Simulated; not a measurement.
# Layer-resolved density of states of Ni(211)

The density of states of Ni(211), projected onto the atoms of each layer (LDA, 24 × 10 k-points in the plane). Symbols along the top name the layers, the dashed line is the Fermi level. The brightest or darkest 1 % of values share one colour.

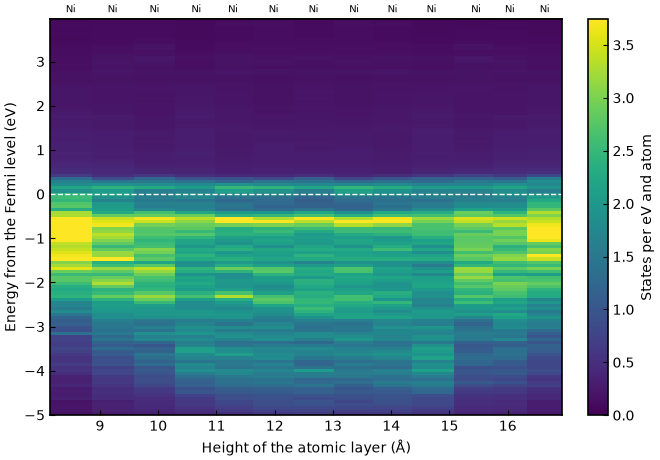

Within 1 eV of the Fermi level the lowest layer holds 2.24 states per eV and atom, the topmost 2.04 and the middle one 1.46. Near the lower face the layers keep the bulk's spacing, near the upper one they are relaxed.

Values given without a source come from calculations.

Cost of the run (SCF and DOS, LDA, spin-polarised, Ni, 13 atoms, k-mesh 24×10×1, cutoff 420 eV): 17 min of wall time on 4 threads of Arm Neoverse V2, shared host.
